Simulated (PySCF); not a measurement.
Input file:

```
{"job": {"kind": "uv", "xc": "B3LYP", "basis": "def2-SVPD", "nstates": 8, "ntriplets": 3}, "charge": 0, "multiplicity": 1}
C      2.681089     1.014945     0.621819
C      1.396305     0.362092     0.512464
C      0.327048    -0.174771     0.440557
C     -0.963862    -0.829959     0.312817
C     -0.790614    -2.093470    -0.347302
N     -0.650759    -3.088582    -0.893968
Si    -2.185940     0.284526    -0.673265
F     -2.394563     1.582240     0.255499
H      3.419350     0.477948     0.026946
H      2.609533     2.039779     0.258297
H      3.006670     1.029416     1.661563
H     -1.375980    -1.017942     1.312505
H     -3.489484    -0.349175    -0.764299
H     -1.589471     0.762480    -1.905723
```

Run with:

```sh
OMP_NUM_THREADS=1 python probes_run.py task.json out
```

Geometry: GFN2-xTB.

These are results of B3LYP/def2-SVPD, SCF density, gas phase (PySCF 2.14.0), not measurements.

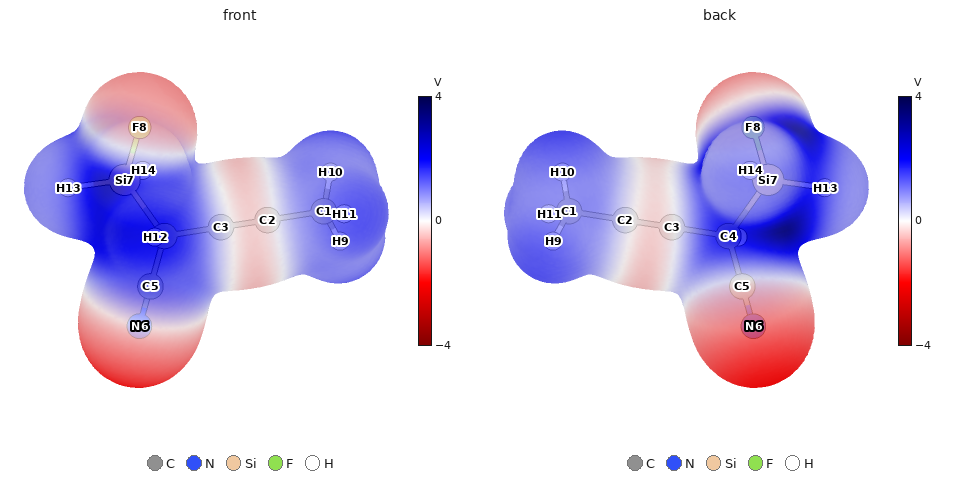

C5H6FNSi (SMILES CC#C[C@H](C#N)[SiH2]F). The molecular electrostatic potential painted on the density surface at 0.004 e/bohr³, seen from the front and from behind; the colour scale runs from red (negative) to blue (positive).

Describe the electrostatic potential map.

Answer. The most negative region (about −2.0 V) lies over N6, the most positive (about +3.2 V) over Si7. N6 is a likely acceptor of a hydrogen bond.

How polar is the molecule by this calculation?

Answer. Its dipole moment is 2.76 D.

Cost: the TDDFT B3LYP/def2-SVPD run behind this (14 atoms in its input) took 79 s (wall time) on one thread of Arm Neoverse N1, with a peak memory of 0.85 GiB. The host was shared with other jobs.
